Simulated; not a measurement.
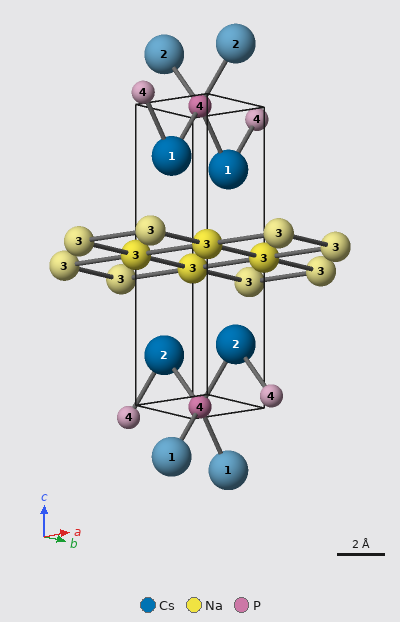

The structure as given in the input (ball-and-stick view of the cell of the calculation, seen at an oblique angle; neighbours outside the cell are drawn fainter; atoms are numbered from 1 in the order of the input). An atom can appear more than once, as a periodic image.

Cs$_{2}$NaP: geometry relaxation (part 1 of 3)

Cs$_{2}$NaP (P-4m2, 4 atoms in the cell), computed with DFT, r2SCAN+rVV10, plane waves, PAW, no spin polarisation.

The structure was built on a prototype by a generator; it need not be a known phase. The geometry comes from this level: PBEsol. Figures and captions count atoms from 1; the log counts them from 0 in places.

Output:
```
Engine: dft, aarch64-unknown-linux-gnu
Pseudopotentials: kind: paw
Pseudopotential: Cs, paw, valence charge 9, recommended cutoff 500 eV (meta_gga), Cs.paw
Pseudopotential: Na, paw, valence charge 9, recommended cutoff 500 eV (meta_gga), Na.paw
Pseudopotential: P, paw, valence charge 5, recommended cutoff 500 eV (meta_gga), P.paw
Functional definition: r2SCAN+rVV10
  parameter k0 = 0.174
  parameter k1 = 0.065
  parameter a1 = 4.9479
  exchange = r2scan_x(k0 = k0, k1 = k1, a1 = a1)
  correlation = r2scan_c + rvv10(11.95, 0.0093)
Crystal: 4 atoms, lattice volume = 202.587 Å³
Basis set: ecut = 500 eV, 5097 PW (Γ), exchange–correlation on 128×128×432 points (64 copies of the dense FFT grid, shifted against one another)
Bands: 20, of which v1, the nominal top of the filled ones, is band 16 counted from 1 (15 counted from 0)
Symmetry: 8 space group operations
Space group: P-4m2 (ITA 115), of the structure as read, at distance tolerance 5.9e-5 Å
k-points: 20 of 72
Non-local potential: Cs, projectors of the file, l = 0: 3, l = 1: 2, l = 2: 2, l = 3: 2
Non-local potential: Na, projectors of the file, l = 0: 3, l = 1: 2, l = 2: 1
Non-local potential: P, projectors of the file, l = 0: 2, l = 1: 2, l = 2: 2
PAW form: soft (Blöchl's): semilocal exchange-correlation on the pseudo side does not see the compensation charge
rVV10 density: all electrons in the spheres
PAW frozen core: Cs, regenerated for the run's functional (the file was generated under x = pbe(κ = 0.804, μ = 0.2195149727645171), c = pbe(β = 0.06672455060314922))
PAW frozen core: Na, regenerated for the run's functional (the file was generated under x = pbe(κ = 0.804, μ = 0.2195149727645171), c = pbe(β = 0.06672455060314922))
PAW frozen core: P, regenerated for the run's functional (the file was generated under x = pbe(κ = 0.804, μ = 0.2195149727645171), c = pbe(β = 0.06672455060314922))
PAW one-centre angular grid: Cs, 302 points (default); XC on 160 Gauss nodes
PAW one-centre angular grid: Na, 302 points (default); XC on 339 of its mesh's 2595 points in the sphere
PAW one-centre angular grid: P, 302 points (default); XC on 160 Gauss nodes
Initial density: superposition of atomic densities (neutral atoms: chi_scale 0, normalization atom), corrected by the library's trained network
Initial wavefunctions: pseudopotential atomic-orbital guess
Functional: x = r2scan, c = r2scan + rvv10(b = 11.95, C = 0.0093); τ floored in thin density (d = 2e-4 eV/Å³)
SCF iter   1: F=—  HF=-13613.198168 eV  |F-HF|=—  |Δ(HF+E_count)|=         —  Δρ=1.04e-2  dr2=3.76e0  dr2_τ=1.01e-2  ethr=1.77e-3  ⟨swp⟩=8.0  Hψ=2299  notcnv=0
preconditioner: auto → Resta (q_TF=auto, 2.006 Å⁻¹)  ε∞=2.7  [insulator: Δε(μ)=0.131 eV  Ē_g=8.976 eV  σ=0.030 eV  W_gap=0.62  n_scr=28 (ndim 8)  ℏωp=11.7 eV  f_vac=0.000  D(μ)=1.84/eV (n_scr^D=4)  ε∞_Penn≈2.7]
SCF iter   2: F=—  HF=-13614.096345 eV  |F-HF|=—  |Δ(HF+E_count)|=   8.98e-1  Δρ=2.46e-2  dr2=2.07e1  dr2_τ=5.56e-2  ethr=1.77e-3  ⟨swp⟩=3.9  Hψ=910  notcnv=0  recentre
SCF iter   3: F=—  HF=-13613.005857 eV  |F-HF|=—  |Δ(HF+E_count)|=    1.09e0  Δρ=3.03e-3  dr2=2.36e-1  dr2_τ=6.06e-4  ethr=1.77e-3  ⟨swp⟩=3.6  Hψ=884  notcnv=0
SCF iter   4: F=—  HF=-13612.982744 eV  |F-HF|=—  |Δ(HF+E_count)|=   2.31e-2  Δρ=1.18e-3  dr2=1.20e-2  dr2_τ=8.85e-5  ethr=7.38e-4  ⟨swp⟩=2.5  Hψ=621  notcnv=0
SCF iter   5: F=—  HF=-13612.982529 eV  |F-HF|=—  |Δ(HF+E_count)|=   2.15e-4  Δρ=3.76e-4  dr2=2.50e-3  dr2_τ=2.40e-5  ethr=3.76e-5  ⟨swp⟩=2.0  Hψ=536  notcnv=0
SCF iter   6: F=—  HF=-13612.982617 eV  |F-HF|=—  |Δ(HF+E_count)|=   8.77e-5  Δρ=4.04e-4  dr2=3.85e-3  dr2_τ=1.32e-5  ethr=7.81e-6  ⟨swp⟩=2.0  Hψ=535  notcnv=0
SCF iter   7: F=—  HF=-13612.982498 eV  |F-HF|=—  |Δ(HF+E_count)|=   1.19e-4  Δρ=9.07e-5  dr2=6.69e-5  dr2_τ=6.94e-7  ethr=7.81e-6  ⟨swp⟩=1.1  Hψ=401  notcnv=0
SCF iter   8: F=—  HF=-13612.982439 eV  |F-HF|=—  |Δ(HF+E_count)|=   5.92e-5  Δρ=3.46e-5  dr2=5.45e-6  dr2_τ=5.32e-8  ethr=2.09e-7  ⟨swp⟩=1.9  Hψ=462  notcnv=0
SCF iter   9: F=—  HF=-13612.982439 eV  |F-HF|=—  |Δ(HF+E_count)|=   4.50e-7  Δρ=3.11e-5  dr2=9.13e-6  dr2_τ=2.49e-8  ethr=1.70e-8  ⟨swp⟩=1.9  Hψ=479  notcnv=0
SCF iter  10: F=—  HF=-13612.982439 eV  |F-HF|=—  |Δ(HF+E_count)|=   3.36e-7  Δρ=8.19e-6  dr2=2.39e-7  dr2_τ=2.70e-9  ethr=1.70e-8  ⟨swp⟩=1.1  Hψ=401  notcnv=0
SCF iter  11: F=-13612.982439 eV  HF=-13612.982439 eV  |F-HF|=3.05e-8  |Δ(HF+E_count)|=   2.19e-8  Δρ=2.76e-6  dr2=4.46e-8  dr2_τ=1.16e-10  ethr=3.13e-10  ⟨swp⟩=9.8  Hψ=2527  notcnv=0
SCF 1 converged in 11 iterations: F = -13612.982439 eV  dr2 = 4.46e-8
  greatest PAW one-centre occupation: 1.000 electrons in one spin orbital (limit 2), on the Na atom at site 2 (counted from 0), in its partial waves of l = 0
relax step   1: F+E_penalty+E_count = -13612.98243907 eV  Δ(F+E_penalty+E_count) = +0.000e0 eV  max|allowed force component| = 2.878e-1 eV/Å  Δτ_max = 0.0000 Å  P = +0.681 GPa  Ω = 202.587 Å³  (11 SCF iters, dr2 threshold 1.00e-7 eV, accepted)
Crystal: 4 atoms, lattice volume = 205.407 Å³
Basis set: ecut = 500 eV, 5161 PW (Γ), exchange–correlation on 128×128×432 points (64 copies of the dense FFT grid, shifted against one another)
rVV10 density: all electrons in the spheres
Initial density: handed on by an earlier stage of this run
Initial wavefunctions: those handed on with the density
iter 1 solved again at ethr=1.07e-3 eV; its pass at ethr=3.10e-3 eV (dr2=3.42e-1 eV) is discarded
SCF iter   1: F=—  HF=-13612.988935 eV  |F-HF|=—  |Δ(HF+E_count)|=         —  Δρ=3.48e-3  dr2=3.60e-1  dr2_τ=1.52e-2  ethr=1.07e-3  ⟨swp⟩=1.1  Hψ=2529  notcnv=0
preconditioner: auto → Resta (q_TF=auto, 2.001 Å⁻¹)  ε∞=2.8  [insulator: Δε(μ)=0.182 eV  Ē_g=8.683 eV  σ=0.030 eV  W_gap=0.89  n_scr=28 (ndim 8)  ℏωp=11.6 eV  f_vac=0.001  D(μ)=1.19/eV (n_scr^D=4)  ε∞_Penn≈2.8]
SCF iter   2: F=—  HF=-13613.121461 eV  |F-HF|=—  |Δ(HF+E_count)|=   1.33e-1  Δρ=6.17e-3  dr2=1.17e0  dr2_τ=4.45e-3  ethr=1.07e-3  ⟨swp⟩=3.0  Hψ=611  notcnv=0  defer=1  recentre
preconditioner: auto → Kerker (q_TF=auto, 2.001 Å⁻¹)  [metal: Δε(μ)=0.030 eV  Ē_g=8.909 eV  σ=0.030 eV  W_gap=0.25  n_scr=28 (ndim 8)  ℏωp=11.6 eV  f_vac=0.001  D(μ)=5.62/eV (n_scr^D=36)]
SCF iter   3: F=—  HF=-13613.013131 eV  |F-HF|=—  |Δ(HF+E_count)|=   1.08e-1  Δρ=1.32e-3  dr2=6.51e-2  dr2_τ=9.89e-5  ethr=1.07e-3  ⟨swp⟩=2.5  Hψ=575  notcnv=0
SCF iter   4: F=—  HF=-13613.012715 eV  |F-HF|=—  |Δ(HF+E_count)|=   4.17e-4  Δρ=1.25e-3  dr2=5.26e-2  dr2_τ=6.48e-5  ethr=2.03e-4  ⟨swp⟩=2.1  Hψ=443  notcnv=0
SCF iter   5: F=—  HF=-13613.012377 eV  |F-HF|=—  |Δ(HF+E_count)|=   3.38e-4  Δρ=1.10e-3  dr2=4.30e-2  dr2_τ=1.94e-5  ethr=1.64e-4  ⟨swp⟩=1.6  Hψ=423  notcnv=0
SCF iter   6: F=—  HF=-13613.011206 eV  |F-HF|=—  |Δ(HF+E_count)|=   1.17e-3  Δρ=5.99e-4  dr2=1.44e-2  dr2_τ=6.09e-6  ethr=1.34e-4  ⟨swp⟩=1.2  Hψ=405  notcnv=0
SCF iter   7: F=—  HF=-13613.011199 eV  |F-HF|=—  |Δ(HF+E_count)|=   7.27e-6  Δρ=6.03e-4  dr2=1.39e-2  dr2_τ=1.48e-5  ethr=4.50e-5  ⟨swp⟩=1.6  Hψ=415  notcnv=0
SCF iter   8: F=—  HF=-13613.010705 eV  |F-HF|=—  |Δ(HF+E_count)|=   4.94e-4  Δρ=2.78e-5  dr2=2.12e-5  dr2_τ=1.48e-7  ethr=4.36e-5  ⟨swp⟩=1.1  Hψ=401  notcnv=0
SCF iter   9: F=—  HF=-13613.010633 eV  |F-HF|=—  |Δ(HF+E_count)|=   7.15e-5  Δρ=7.78e-5  dr2=2.20e-4  dr2_τ=3.63e-7  ethr=6.63e-8  ⟨swp⟩=2.0  Hψ=485  notcnv=0
SCF iter  10: F=—  HF=-13613.010628 eV  |F-HF|=—  |Δ(HF+E_count)|=   5.28e-6  Δρ=4.42e-5  dr2=6.39e-5  dr2_τ=1.85e-7  ethr=6.63e-8  ⟨swp⟩=2.0  Hψ=455  notcnv=0
SCF iter  11: F=—  HF=-13613.010626 eV  |F-HF|=—  |Δ(HF+E_count)|=   1.86e-6  Δρ=1.26e-5  dr2=5.13e-6  dr2_τ=1.80e-9  ethr=6.63e-8  ⟨swp⟩=1.0  Hψ=400  notcnv=0
SCF iter  12: F=-13613.010626 eV  HF=-13613.010626 eV  |F-HF|=4.09e-8  |Δ(HF+E_count)|=   1.69e-7  Δρ=1.82e-6  dr2=5.48e-8  dr2_τ=1.74e-10  ethr=1.25e-9  ⟨swp⟩=9.6  Hψ=2786  notcnv=0
SCF 2 converged in 12 iterations: F = -13613.010626 eV  dr2 = 5.48e-8
relax step   2: F+E_penalty+E_count = -13613.01062568 eV  Δ(F+E_penalty+E_count) = -2.819e-2 eV  max|allowed force component| = 5.618e-2 eV/Å  Δτ_max = 0.0535 Å  P = +0.215 GPa  Ω = 205.407 Å³  energy of the carried Pulay correction = -7.079e-5 eV  (12 SCF iters, dr2 threshold 4.00e-7 eV, accepted)
Crystal: 4 atoms, lattice volume = 207.010 Å³
Basis set: ecut = 500 eV, 5265 PW (Γ), exchange–correlation on 128×128×432 points (64 copies of the dense FFT grid, shifted against one another)
rVV10 density: all electrons in the spheres
iter 1 solved again at ethr=5.51e-5 eV; its pass at ethr=3.10e-3 eV (dr2=1.76e-2 eV) is discarded
SCF iter   1: F=—  HF=-13613.008971 eV  |F-HF|=—  |Δ(HF+E_count)|=         —  Δρ=7.89e-4  dr2=1.79e-2  dr2_τ=9.81e-4  ethr=5.51e-5  ⟨swp⟩=2.0  Hψ=2205  notcnv=0
preconditioner: auto → Kerker (q_TF=auto, 1.999 Å⁻¹)  [metal: Δε(μ)=0.051 eV  Ē_g=8.730 eV  σ=0.030 eV  W_gap=0.38  n_scr=28 (ndim 8)  ℏωp=11.5 eV  f_vac=0.001  D(μ)=4.43/eV (n_scr^D=28)]
SCF iter   2: F=—  HF=-13613.012840 eV  |F-HF|=—  |Δ(HF+E_count)|=   3.87e-3  Δρ=2.36e-4  dr2=3.56e-4  dr2_τ=4.85e-5  ethr=5.51e-5  ⟨swp⟩=2.0  Hψ=472  notcnv=0
SCF iter   3: F=—  HF=-13613.012807 eV  |F-HF|=—  |Δ(HF+E_count)|=   3.35e-5  Δρ=1.15e-4  dr2=1.99e-4  dr2_τ=7.00e-7  ethr=1.11e-6  ⟨swp⟩=2.0  Hψ=480  notcnv=0
SCF iter   4: F=—  HF=-13613.012736 eV  |F-HF|=—  |Δ(HF+E_count)|=   7.02e-5  Δρ=4.49e-5  dr2=4.35e-5  dr2_τ=4.09e-7  ethr=6.23e-7  ⟨swp⟩=1.6  Hψ=419  notcnv=0
SCF iter   5: F=—  HF=-13613.012730 eV  |F-HF|=—  |Δ(HF+E_count)|=   6.13e-6  Δρ=1.91e-5  dr2=9.91e-6  dr2_τ=4.24e-8  ethr=1.36e-7  ⟨swp⟩=2.0  Hψ=454  notcnv=0
SCF iter   6: F=—  HF=-13613.012730 eV  |F-HF|=—  |Δ(HF+E_count)|=   1.33e-7  Δρ=8.66e-6  dr2=7.28e-7  dr2_τ=6.84e-9  ethr=3.10e-8  ⟨swp⟩=1.6  Hψ=418  notcnv=0
SCF iter   7: F=-13613.012730 eV  HF=-13613.012730 eV  |F-HF|=2.63e-8  |Δ(HF+E_count)|=   1.40e-8  Δρ=3.00e-6  dr2=7.71e-8  dr2_τ=4.67e-10  ethr=6.27e-10  ⟨swp⟩=10.3  Hψ=2691  notcnv=0
SCF 3 converged in 7 iterations: F = -13613.012730 eV  dr2 = 7.71e-8
relax step   3: F+E_penalty+E_count = -13613.01273005 eV  Δ(F+E_penalty+E_count) = -2.104e-3 eV  max|allowed force component| = 2.247e-3 eV/Å  Δτ_max = 0.0124 Å  P = +0.081 GPa  Ω = 207.010 Å³  energy of the carried Pulay correction = -1.106e-4 eV  (7 SCF iters, dr2 threshold 2.01e-7 eV, accepted)
Crystal: 4 atoms, lattice volume = 208.860 Å³
Basis set: ecut = 500 eV, 5297 PW (Γ), exchange–correlation on 128×128×432 points (64 copies of the dense FFT grid, shifted against one another)
rVV10 density: all electrons in the spheres
iter 1 solved again at ethr=1.50e-4 eV; its pass at ethr=3.10e-3 eV (dr2=4.81e-2 eV) is discarded
SCF iter   1: F=—  HF=-13613.011518 eV  |F-HF|=—  |Δ(HF+E_count)|=         —  Δρ=1.17e-3  dr2=4.83e-2  dr2_τ=7.05e-4  ethr=1.50e-4  ⟨swp⟩=1.0  Hψ=2151  notcnv=0
preconditioner: auto → Resta (q_TF=auto, 1.996 Å⁻¹)  ε∞=2.7  [insulator: Δε(μ)=0.237 eV  Ē_g=8.782 eV  σ=0.030 eV  W_gap=0.63  n_scr=28 (ndim 8)  ℏωp=11.5 eV  f_vac=0.002  D(μ)=6.00/eV (n_scr^D=40)  ε∞_Penn≈2.7]
SCF iter   2: F=—  HF=-13613.040973 eV  |F-HF|=—  |Δ(HF+E_count)|=   2.95e-2  Δρ=3.64e-3  dr2=4.54e-1  dr2_τ=1.13e-3  ethr=1.50e-4  ⟨swp⟩=3.1  Hψ=626  notcnv=0  recentre
SCF iter   3: F=—  HF=-13613.013690 eV  |F-HF|=—  |Δ(HF+E_count)|=   2.73e-2  Δρ=3.36e-4  dr2=3.82e-3  dr2_τ=6.35e-6  ethr=1.50e-4  ⟨swp⟩=2.8  Hψ=579  notcnv=0
SCF iter   4: F=—  HF=-13613.013623 eV  |F-HF|=—  |Δ(HF+E_count)|=   6.76e-5  Δρ=1.97e-4  dr2=1.12e-3  dr2_τ=2.68e-6  ethr=1.19e-5  ⟨swp⟩=1.0  Hψ=448  notcnv=0
SCF iter   5: F=—  HF=-13613.013581 eV  |F-HF|=—  |Δ(HF+E_count)|=   4.14e-5  Δρ=4.97e-5  dr2=2.77e-5  dr2_τ=7.65e-7  ethr=3.51e-6  ⟨swp⟩=1.2  Hψ=404  notcnv=0
SCF iter   6: F=—  HF=-13613.013582 eV  |F-HF|=—  |Δ(HF+E_count)|=   3.67e-7  Δρ=5.52e-5  dr2=9.35e-5  dr2_τ=2.01e-7  ethr=8.67e-8  ⟨swp⟩=2.0  Hψ=574  notcnv=0
SCF iter   7: F=—  HF=-13613.013579 eV  |F-HF|=—  |Δ(HF+E_count)|=   2.71e-6  Δρ=3.12e-5  dr2=2.43e-5  dr2_τ=7.46e-8  ethr=8.67e-8  ⟨swp⟩=1.0  Hψ=400  notcnv=0
SCF iter   8: F=—  HF=-13613.013522 eV  |F-HF|=—  |Δ(HF+E_count)|=   5.65e-5  Δρ=1.09e-5  dr2=6.08e-7  dr2_τ=2.04e-8  ethr=7.59e-8  ⟨swp⟩=1.0  Hψ=400  notcnv=0
SCF iter   9: F=—  HF=-13613.013522 eV  |F-HF|=—  |Δ(HF+E_count)|=   1.65e-7  Δρ=3.75e-6  dr2=2.58e-8  dr2_τ=2.22e-9  ethr=1.90e-9  ⟨swp⟩=2.1  Hψ=507  notcnv=0
SCF iter  10: F=—  HF=-13613.013523 eV  |F-HF|=—  |Δ(HF+E_count)|=   3.14e-8  Δρ=1.51e-6  dr2=6.31e-8  dr2_τ=1.96e-10  ethr=7.86e-11  ⟨swp⟩=9.4  Hψ=2488  notcnv=0
SCF iter  11: F=-13613.013523 eV  HF=-13613.013523 eV  |F-HF|=2.31e-9  |Δ(HF+E_count)|=  3.62e-10  Δρ=4.84e-7  dr2=2.68e-9  dr2_τ=3.28e-11  ethr=7.86e-11  ⟨swp⟩=7.0  Hψ=2239  notcnv=0
SCF 4 converged in 11 iterations: F = -13613.013523 eV  dr2 = 2.68e-9
relax step   4: F+E_penalty+E_count = -13613.01352252 eV  Δ(F+E_penalty+E_count) = -7.925e-4 eV  max|allowed force component| = 2.711e-4 eV/Å  Δτ_max = 0.0094 Å  P = +0.051 GPa  Ω = 208.860 Å³  energy of the carried Pulay correction = -1.561e-4 eV  (11 SCF iters, dr2 threshold 2.51e-8 eV, accepted)
Crystal: 4 atoms, lattice volume = 211.784 Å³
Basis set: ecut = 500 eV, 5393 PW (Γ), exchange–correlation on 128×128×432 points (64 copies of the dense FFT grid, shifted against one another)
rVV10 density: all electrons in the spheres
iter 1 solved again at ethr=3.06e-4 eV; its pass at ethr=3.10e-3 eV (dr2=9.81e-2 eV) is discarded
```

Timing: the r2SCAN+rVV10 relaxation behind this (4 atoms in its input) took 99 s (wall time) on 2 threads of Arm Neoverse V2, with a peak memory of 1.1 GiB. The command was `dft run input.yaml --threads 2 --pin off --max-ram 2211MiB --backend cpu --events-out ev --progress --plain --runs-dir out`. The host was shared, and the program was a development build.
